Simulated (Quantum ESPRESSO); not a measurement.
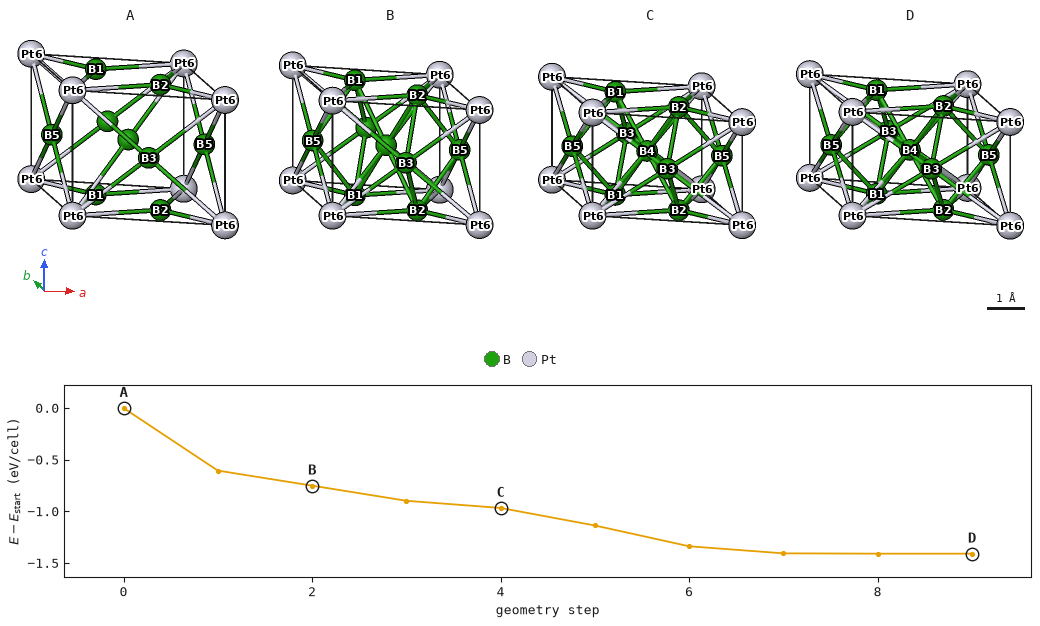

Frames of a relaxation of crystalline B5Pt (a generated structure, set up in P6/mmm), marked on the history of the run. The picture is a ball-and-stick view of the cell of the calculation, seen slightly off an axis.

The run lets cell and atoms move.

Computed with Quantum ESPRESSO 7.5, Kohn-Sham DFT of a periodic cell, PBE, JTH 2.0 PBE.

Input
```
&CONTROL
  calculation = 'vc-relax'
  prefix = 'pwscf'
  outdir = './tmp'
  pseudo_dir = './pseudo'
  tprnfor = .true.
  tstress = .true.
  disk_io = 'low'
  verbosity = 'high'
  nstep = 40
  forc_conv_thr = 0.0004
  etot_conv_thr = 1d-05
/
&SYSTEM
  ibrav = 0
  nat = 6
  ntyp = 2
  ecutwfc = 36
  ecutrho = 216
  nbnd = 19
  occupations = 'smearing'
  smearing = 'fd'
  degauss = 0.00999582
/
&ELECTRONS
  conv_thr = 1.2d-09
  electron_maxstep = 120
  mixing_beta = 0.5
/
&IONS
  ion_dynamics = 'bfgs'
/
&CELL
  cell_dynamics = 'bfgs'
  press = 0
  press_conv_thr = 0.3
/
ATOMIC_SPECIES
B     10.8100 B.GGA_PBE-JTH.UPF
Pt   195.0840 Pt.GGA_PBE-JTH.UPF
CELL_PARAMETERS angstrom
   4.2825948100    0.0000000000    0.0000000000
  -2.1412974100    3.7088359000    0.0000000000
   0.0000000000    0.0000000000    3.5057764000
ATOMIC_POSITIONS crystal
B      0.3333333300    0.6666666700    0.0000000000
B      0.6666666700    0.3333333300    0.0000000000
B      0.5000000000    0.0000000000    0.5000000000
B      0.5000000000    0.5000000000    0.5000000000
B      0.0000000000    0.5000000000    0.5000000000
Pt     0.0000000000    0.0000000000    0.0000000000
K_POINTS automatic
10 10 12 0 0 0
```

Launched with:
```bash
OMP_NUM_THREADS=1 pw.x -in pw.in > pw.out
```

Describe the path.

The energy falls by 1.409 eV per cell of the calculation in 9 geometry steps. All forces vanish by symmetry, so only the cell relaxes. Pressure: −22.95 GPa at the start and −0.01 GPa at the end. The atoms keep their places relative to the cell (all moves are under 0.005 Å). The drawn cell changes as follows: a = b 4.283 → 4.427 Å (+3.4 %), c 3.506 → 2.901 Å (−17.3 %); the volume changes by −11.6 %. Some distances before and after: B1–B3 2.145 → 1.933 Å, B3–Pt6 2.767 → 2.646 Å, B1–Pt6 2.473 → 2.556 Å. The space group stays P6/mmm (No. 191). From step 0 to 2: volume −14.7 %, energy −0.751 eV per cell of the calculation. From step 2 to 4: volume −7.2 %, energy −0.216 eV per cell of the calculation. From step 4 to 9: volume +11.7 %, energy −0.442 eV per cell of the calculation.

Run time: the PBE cell relaxation behind this (6 atoms in its input) took 6.3 min of wall time on one thread of Intel Xeon 6975P-C (Granite Rapids). The host was shared, so the time is rough.
